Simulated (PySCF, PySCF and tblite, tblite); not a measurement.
# C₆H₉NO₂: a path driven as rotation about a bond, and NMR exchange

How fast is rotation about a bond in C₆H₉NO₂ (`C=C=C[C@@H](OC)C(N)=O`), and when do the exchanging lines merge?

Computed with tblite 0.8.0 (tight binding) and PySCF 2.14.0 (DFT, with response routines of our own); each step states its level. Atoms count from 0 throughout.

## 1. The molecule as given

18 atoms, charge 0, multiplicity 1; geometry from: force field or distance geometry start.

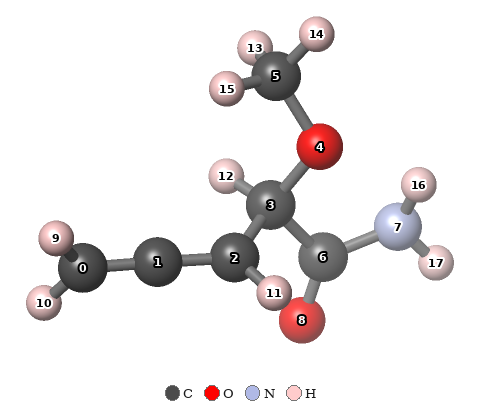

The starting geometry (carbon dark grey, oxygen red, nitrogen light blue, hydrogen pink), atoms numbered.

## 2. GFN2-xTB relaxation, start minimum

Job settings and geometry (Å):

```
{"job": {"xc": "GFN2-xTB", "basis": "xTB", "kind": "relax"}, "charge": 0, "multiplicity": 1}
C     -2.929100    -1.488300    -0.479000
C     -1.709700    -1.271400    -0.142700
C     -0.456500    -1.076400     0.213200
C      0.380600     0.082100    -0.264500
O      0.712500     0.886100     0.887900
C     -0.249500     1.915100     1.100900
C      1.679700    -0.476700    -0.901900
N      2.839000     0.138200    -0.479200
O      1.724600    -1.381500    -1.732500
H     -3.754500    -1.262100     0.207400
H     -3.177000    -1.915900    -1.447300
H     -0.000400    -1.780300     0.892400
H     -0.118800     0.676600    -1.019900
H     -0.274800     2.597300     0.245900
H      0.059900     2.491800     1.988100
H     -1.238700     1.494800     1.303600
H      2.797200     0.664200     0.386100
H      3.706600    -0.287500    -0.770200
```

Command:

```sh
$ OMP_NUM_THREADS=1 python ens_run.py task.json out
```

One launch serves the whole session.

Output:

```text
step      E/eV     max force
  0    -772.89485    1.820
  1    -772.93005    3.656
  2    -773.00104    0.635
  3    -773.01755    0.738
  4    -773.03731    0.547
  5    -773.06533    0.390
  6    -773.07558    0.243
  7    -773.08502    0.223
  8    -773.09162    0.207
  9    -773.09690    0.170
 10    -773.10041    0.134
 11    -773.10330    0.139
 12    -773.10583    0.164
 13    -773.10791    0.122
 14    -773.10933    0.096
 15    -773.11045    0.097
 16    -773.11145    0.084
 17    -773.11238    0.069
 18    -773.11339    0.068
 19    -773.11464    0.093
 20    -773.11613    0.101
 21    -773.11766    0.093
 22    -773.11898    0.083
 23    -773.12015    0.076
 24    -773.12131    0.076
 25    -773.12240    0.093
 26    -773.12332    0.086
 27    -773.12415    0.075
 28    -773.12499    0.063
 29    -773.12592    0.076
 30    -773.12698    0.107
 31    -773.12811    0.111
 32    -773.12925    0.089
 33    -773.13030    0.081
 34    -773.13120    0.064
 35    -773.13202    0.079
 36    -773.13289    0.078
 37    -773.13386    0.063
 38    -773.13478    0.072
 39    -773.13561    0.081
 40    -773.13650    0.084
 41    -773.13770    0.096
 42    -773.13906    0.095
 43    -773.14030    0.077
 44    -773.14098    0.060
 45    -773.14144    0.053
 46    -773.14196    0.061
 47    -773.14258    0.057
 48    -773.14308    0.044
 49    -773.14348    0.046
 50    -773.14387    0.045
 51    -773.14428    0.044
 52    -773.14466    0.043
 53    -773.14502    0.051
 54    -773.14542    0.049
 55    -773.14596    0.059
 56    -773.14658    0.062
 57    -773.14712    0.056
 58    -773.14751    0.056
 59    -773.14786    0.054
 60    -773.14820    0.049
 61    -773.14861    0.049
 62    -773.14900    0.044
 63    -773.14941    0.048
 64    -773.14994    0.057
 65    -773.15068    0.058
 66    -773.15147    0.090
 67    -773.15202    0.171
 68    -773.15253    0.059
 69    -773.15288    0.060
 70    -773.15323    0.041
 71    -773.15354    0.050
 72    -773.15394    0.123
 73    -773.15435    0.049
 74    -773.15476    0.059
 75    -773.15514    0.058
 76    -773.15546    0.043
 77    -773.15573    0.038
 78    -773.15606    0.058
 79    -773.15634    0.064
 80    -773.15661    0.043
 81    -773.15688    0.038
 82    -773.15722    0.060
 83    -773.15761    0.054
 84    -773.15797    0.056
 85    -773.15821    0.033
 86    -773.15845    0.030
 87    -773.15862    0.028
 88    -773.15881    0.026
 89    -773.15901    0.025
 90    -773.15916    0.023
 91    -773.15926    0.020
 92    -773.15933    0.018
 93    -773.15940    0.022
 94    -773.15952    0.025
 95    -773.15970    0.036
 96    -773.15990    0.036
 97    -773.16011    0.028
 98    -773.16032    0.028
 99    -773.16054    0.027
100    -773.16072    0.029
101    -773.16083    0.020
102    -773.16091    0.018
103    -773.16098    0.022
104    -773.16108    0.027
105    -773.16119    0.032
106    -773.16134    0.035
107    -773.16151    0.035
108    -773.16172    0.032
109    -773.16193    0.043
110    -773.16211    0.026
111    -773.16224    0.054
112    -773.16235    0.027
113    -773.16247    0.023
114    -773.16260    0.025
115    -773.16271    0.038
116    -773.16286    0.048
117    -773.16303    0.047
118    -773.16324    0.043
119    -773.16344    0.043
120    -773.16362    0.035
121    -773.16375    0.033
122    -773.16386    0.019
123    -773.16394    0.018
124    -773.16400    0.027
125    -773.16405    0.022
126    -773.16410    0.012
127    -773.16413    0.012
128    -773.16416    0.015
129    -773.16419    0.023
130    -773.16424    0.026
131    -773.16429    0.025
132    -773.16434    0.046
133    -773.16439    0.017
134    -773.16444    0.017
135    -773.16451    0.016
136    -773.16455    0.025
137    -773.16459    0.016
138    -773.16464    0.019
139    -773.16468    0.016
140    -773.16473    0.013
141    -773.16477    0.015
142    -773.16482    0.014
143    -773.16485    0.013
144    -773.16488    0.010
145    -773.16491    0.014
146    -773.16493    0.012
147    -773.16495    0.008
148    -773.16496    0.006
149    -773.16497    0.006
150    -773.16497    0.007
151    -773.16498    0.005
152    -773.16499    0.006
153    -773.16499    0.006
154    -773.16500    0.006
155    -773.16500    0.006
156    -773.16501    0.005
157    -773.16501    0.005
158    -773.16502    0.005
159    -773.16502    0.005
160    -773.16503    0.005
161    -773.16503    0.006
162    -773.16504    0.006
163    -773.16505    0.007
164    -773.16505    0.008
165    -773.16506    0.008
166    -773.16507    0.009
167    -773.16509    0.009
168    -773.16511    0.010
169    -773.16513    0.012
170    -773.16516    0.012
171    -773.16519    0.012
172    -773.16522    0.013
173    -773.16527    0.017
174    -773.16532    0.021
175    -773.16538    0.020
176    -773.16543    0.014
177    -773.16547    0.017
178    -773.16551    0.021
179    -773.16557    0.022
180    -773.16562    0.017
181    -773.16565    0.013
182    -773.16567    0.013
183    -773.16568    0.012
184    -773.16570    0.012
185    -773.16571    0.009
186    -773.16572    0.008
187    -773.16572    0.006
188    -773.16573    0.005
189    -773.16573    0.004
190    -773.16573    0.003
191    -773.16573    0.003
192    -773.16574    0.002
```

The energy fell by 0.271 eV, and the atoms moved 0.40 Å (root mean square).

## 3. Relaxed scan, rotation

Job settings and geometry (Å):

```
{"job": {"xc": "GFN2-xTB", "basis": "xTB", "coordinate": [["t", [3, 6, 7, 16], 0.25], ["t", [3, 6, 7, 17], 0.25], ["t", [8, 6, 7, 16], 0.25], ["t", [8, 6, 7, 17], 0.25]], "kind": "drive"}, "charge": 0, "multiplicity": 1}
C     -2.754391    -1.606358    -0.549167
C     -1.589695    -1.250108    -0.114735
C     -0.418495    -0.871756     0.293390
C      0.361090     0.259094    -0.343682
O      0.805333     1.205269     0.612651
C     -0.236533     1.978913     1.154883
C      1.579068    -0.373162    -1.032133
N      2.686599    -0.361266    -0.266956
O      1.511329    -0.883210    -2.125737
H     -3.664666    -1.186715    -0.151559
H     -2.862673    -2.350418    -1.321511
H      0.078664    -1.361804     1.119558
H     -0.256923     0.743818    -1.113195
H     -0.750462     2.549668     0.372567
H      0.225718     2.664963     1.862199
H     -0.970422     1.353017     1.674538
H      2.695542     0.197051     0.569674
H      3.552158    -0.700678    -0.652442
```

Output:

```text
point  coordinate     E/eV
  0     11.700     -773.11557
  1     26.000     -772.97672
  2     40.800     -772.78187
  3     56.100     -772.58469
  4     71.700     -772.43973
  5     87.400     -772.37853
  6    103.200     -772.41209
  7    118.900     -772.53657
  8    134.400     -772.72973
  9    149.200     -772.97390
 10    163.500     -773.11573
 11    177.600     -773.16385
```

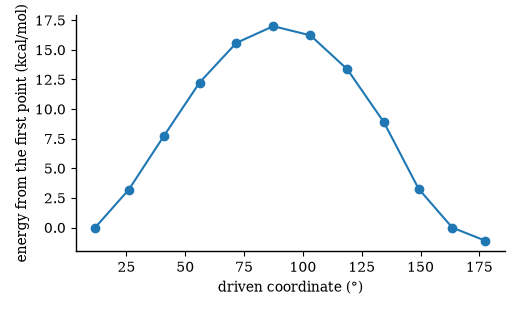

Energy along the scan.

## 4. Nudged elastic band, leg 1

The job, as its differences from that of step 3:

```diff
@@ -1,2 +1,2 @@
-{"job": {"xc": "GFN2-xTB", "basis": "xTB", "coordinate": [["t", [3, 6, 7, 16], 0.25], ["t", [3, 6, 7, 17], 0.25], ["t", [8, 6, 7, 16], 0.25], ["t", [8, 6, 7, 17], 0.25]], "kind": "drive"}, "charge": 0, "multiplicity": 1}
+{"job": {"xc": "GFN2-xTB", "basis": "xTB", "kind": "neb"}, "charge": 0, "multiplicity": 1}
 C     -2.754391    -1.606358    -0.549167
```

Output:

```text
image   E - E0 / eV
  0       0.0000
  1       0.2874
  2       0.7862
  3       0.6613
  4       0.2323
  5       0.0202
  6       0.0001
```

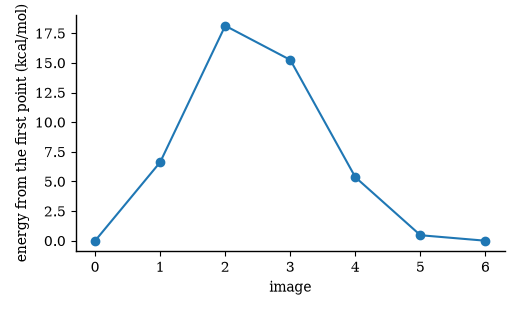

Energy along the band.

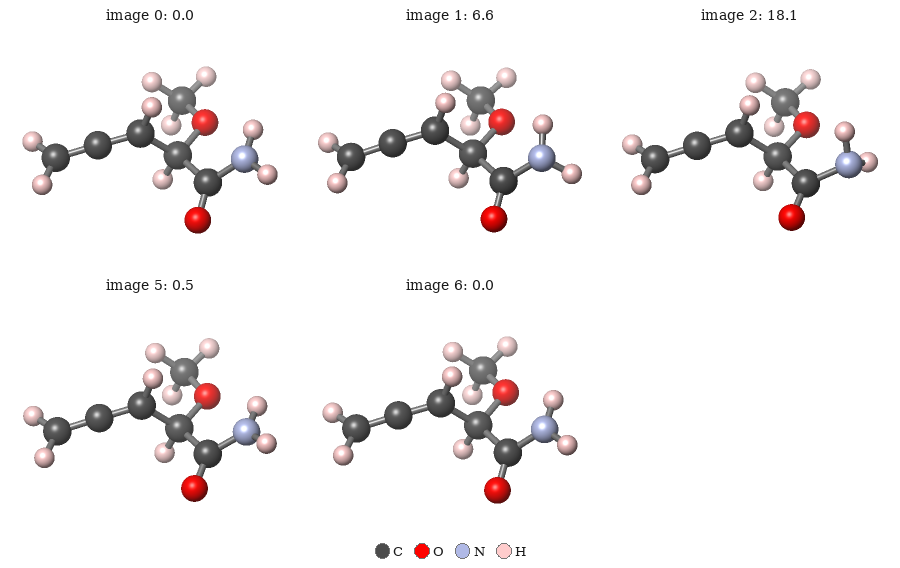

Images along the band, with energies in kcal/mol.

## 5. Saddle search, leg 1

Job settings and geometry (Å):

```
{"job": {"xc": "GFN2-xTB", "basis": "xTB", "kind": "saddle"}, "charge": 0, "multiplicity": 1}
C     -2.778940    -1.590267    -0.570433
C     -1.620991    -1.236985    -0.116500
C     -0.455825    -0.866354     0.315345
C      0.381575     0.199194    -0.359592
O      0.882843     1.152991     0.556856
C     -0.118626     1.971948     1.109142
C      1.569468    -0.519099    -1.030940
N      2.824801    -0.358820    -0.395388
O      1.421773    -1.181948    -2.014588
H     -3.690501    -1.124334    -0.232091
H     -2.879530    -2.378428    -1.298686
H     -0.008804    -1.319693     1.190104
H     -0.213800     0.687580    -1.146166
H     -0.637249     2.540131     0.328005
H      0.383753     2.658889     1.787113
H     -0.856262     1.381294     1.663215
H      2.752504    -0.650427     0.576249
H      3.043809     0.634329    -0.361647
```

Output:

```text
step      E/eV     max force
  0    -772.37954   0.0462
  1    -772.38019   0.1264
  2    -772.38017   0.0426
  3    -772.38044   0.0654
  4    -772.38046   0.0288
  5    -772.38053   0.0134
  6    -772.38053   0.0000
lowest wavenumbers (cm-1): -435.3 30.8 39.7 99.9 132.9 169.7
```

Point group C1; 1 imaginary mode, 435i cm⁻¹, carried by H16, H17. Steps downhill from it reached both ends.

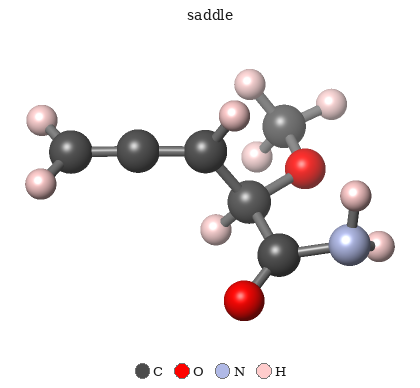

The saddle point.

## 6. Saddle search, other pyramid

Job settings and geometry (Å):

```
{"job": {"xc": "GFN2-xTB", "basis": "xTB", "kind": "saddle"}, "charge": 0, "multiplicity": 1}
C     -2.754968    -1.635606    -0.571251
C     -1.606907    -1.256465    -0.113955
C     -0.451454    -0.856668     0.319272
C      0.365304     0.221620    -0.362003
O      0.883534     1.166362     0.553831
C     -0.098941     2.008072     1.104636
C      1.545117    -0.491010    -1.052906
N      2.789861    -0.399548    -0.383329
O      1.399767    -1.098731    -2.071740
H     -3.677701    -1.187070    -0.239524
H     -2.836252    -2.428933    -1.296475
H      0.004878    -1.295490     1.196674
H     -0.247127     0.713831    -1.132207
H     -0.604946     2.585437     0.322029
H      0.420729     2.685455     1.779346
H     -0.848706     1.436016     1.661930
H      3.483457    -0.003906    -1.013236
H      3.117600    -1.341822    -0.182071
```

Output:

```text
step      E/eV     max force
  0    -772.28692   0.6864
  1    -772.31050   0.1626
  2    -772.31713   0.2767
  3    -772.31436   0.0323
  4    -772.31824   0.1035
  5    -772.31584   0.0236
  6    -772.31806   0.0288
  7    -772.32037   0.0481
  8    -772.32248   0.0480
  9    -772.32512   0.0491
 10    -772.32746   0.0447
 11    -772.33063   0.0589
 12    -772.33377   0.1543
 13    -772.33180   0.0303
 14    -772.33374   0.0410
 15    -772.33536   0.0479
 16    -772.33678   0.0287
 17    -772.33845   0.0794
 18    -772.33741   0.0162
 19    -772.33825   0.0278
 20    -772.33894   0.0338
 21    -772.33969   0.0174
 22    -772.34037   0.0544
 23    -772.33997   0.0107
 24    -772.34033   0.0183
 25    -772.34062   0.0216
 26    -772.34086   0.0122
 27    -772.34104   0.0347
 28    -772.34095   0.0059
 29    -772.34104   0.0105
 30    -772.34110   0.0132
 31    -772.34111   0.0030
lowest wavenumbers (cm-1): -491.0 33.2 50.1 91.9 128.4 154.0
```

Point group C1; 1 imaginary mode, 491i cm⁻¹, carried by H17, H16. Steps downhill from it reached both ends.

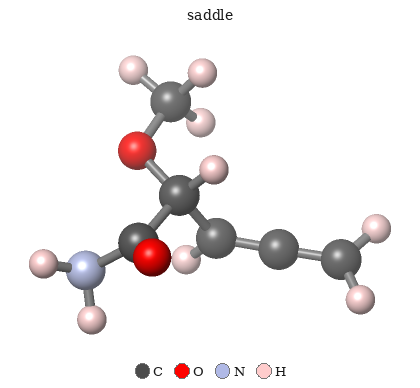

The saddle point.

## 7. Shieldings, start: revPBE/pcSseg-1 in benzene

Job settings and geometry (Å):

```
{"job": {"kind": "nmr", "xc": "revPBE", "basis": "pcSseg-1", "solvent": "benzene", "pop": false}, "charge": 0, "multiplicity": 1}
C     -2.754391    -1.606358    -0.549167
C     -1.589695    -1.250108    -0.114735
C     -0.418495    -0.871756     0.293390
C      0.361090     0.259094    -0.343682
O      0.805333     1.205269     0.612651
C     -0.236533     1.978913     1.154883
C      1.579068    -0.373162    -1.032133
N      2.686599    -0.361266    -0.266956
O      1.511329    -0.883210    -2.125737
H     -3.664666    -1.186715    -0.151559
H     -2.862673    -2.350418    -1.321511
H      0.078664    -1.361804     1.119558
H     -0.256923     0.743818    -1.113195
H     -0.750462     2.549668     0.372567
H      0.225718     2.664963     1.862199
H     -0.970422     1.353017     1.674538
H      2.695542     0.197051     0.569674
H      3.552158    -0.700678    -0.652442
```

Output:

```text
coarse grid: 15336 points
cycle   1  E = -438.7197824591  dE =  1.271e+00  |g| = 1.064e+00  |ddm| = 4.033e+00
cycle   2  E = -437.6592001447  dE =  1.061e+00  |g| = 2.455e+00  |ddm| = 3.613e+00
cycle   3  E = -438.8801086034  dE = -1.221e+00  |g| = 5.264e-01  |ddm| = 3.021e+00
cycle   4  E = -438.9366463903  dE = -5.654e-02  |g| = 1.615e-01  |ddm| = 5.198e-01
cycle   5  E = -438.9400222563  dE = -3.376e-03  |g| = 8.561e-02  |ddm| = 1.905e-01
cycle   6  E = -438.9416480189  dE = -1.626e-03  |g| = 1.421e-02  |ddm| = 9.350e-02
cycle   7  E = -438.9416744173  dE = -2.640e-05  |g| = 8.707e-03  |ddm| = 1.721e-02
cycle   8  E = -438.9416917361  dE = -1.732e-05  |g| = 1.532e-03  |ddm| = 7.081e-03
cycle   9  E = -438.9416921432  dE = -4.071e-07  |g| = 8.193e-04  |ddm| = 1.757e-03
final grid: 149008 points
cycle  10  E = -439.0321812509  dE =  5.993e-06  |g| = 2.582e-02  |ddm| = 6.703e-02
cycle  11  E = -439.0315652048  dE =  6.160e-04  |g| = 6.244e-02  |ddm| = 6.702e-02
cycle  12  E = -439.0322921919  dE = -7.270e-04  |g| = 8.811e-03  |ddm| = 5.178e-02
cycle  13  E = -439.0323079494  dE = -1.576e-05  |g| = 1.531e-03  |ddm| = 7.514e-03
cycle  14  E = -439.0323083877  dE = -4.383e-07  |g| = 3.772e-04  |ddm| = 1.702e-03
cycle  15  E = -439.0323084143  dE = -2.661e-08  |g| = 1.656e-04  |ddm| = 4.600e-04
cycle  16  E = -439.0323084209  dE = -6.602e-09  |g| = 4.047e-05  |ddm| = 1.517e-04
cycle  17  E = -439.0323084213  dE = -3.578e-10  |g| = 1.419e-05  |ddm| = 4.460e-05
converged SCF energy = -439.0323084213

GIAO shielding tensors (ppm)
atom      isotropic    diamagn.    paramagn.     s11        s22        s33       span
  0 C      107.188     262.439    -155.252     24.499    130.977    166.088    141.589
  1 C      -32.883     262.506    -295.389    -59.794    -50.428     11.574     71.368
  2 C       90.124     259.746    -169.622     17.279    113.962    139.131    121.852
  3 C       93.169     248.405    -155.236     73.007     79.474    127.025     54.018
  4 O      280.792     397.813    -117.021    238.247    266.996    337.133     98.886
  5 C      123.696     244.822    -121.125     90.138    102.407    178.545     88.407
  6 C       16.031     249.561    -233.530    -67.458     26.745     88.807    156.265
  7 N      150.711     322.396    -171.685     56.633    171.348    224.150    167.517
  8 O      -49.478     401.010    -450.488   -298.253   -163.020    312.840    611.093
  9 H       26.730      30.506      -3.776     24.674     25.327     30.188      5.514
 10 H       26.704      29.674      -2.970     24.554     25.353     30.206      5.652
 11 H       26.711      32.338      -5.627     24.531     26.399     29.202      4.670
 12 H       27.683      33.970      -6.286     25.059     27.343     30.648      5.589
 13 H       28.384      29.954      -1.570     24.982     25.657     34.514      9.532
 14 H       27.840      28.711      -0.872     23.880     25.688     33.951     10.071
 15 H       27.766      30.842      -3.076     24.003     26.399     32.896      8.893
 16 H       25.624      34.381      -8.757     19.140     28.415     29.318     10.178
 17 H       27.227      29.190      -1.963     22.585     24.044     35.051     12.466
```

It took 46 s on 1 thread of AMD EPYC, shared host; peak memory 0.9 GiB.

This run: HOMO -5.61 eV, LUMO -1.01 eV; dipole 3.74 D.

(Continued in part 2 of 2.)
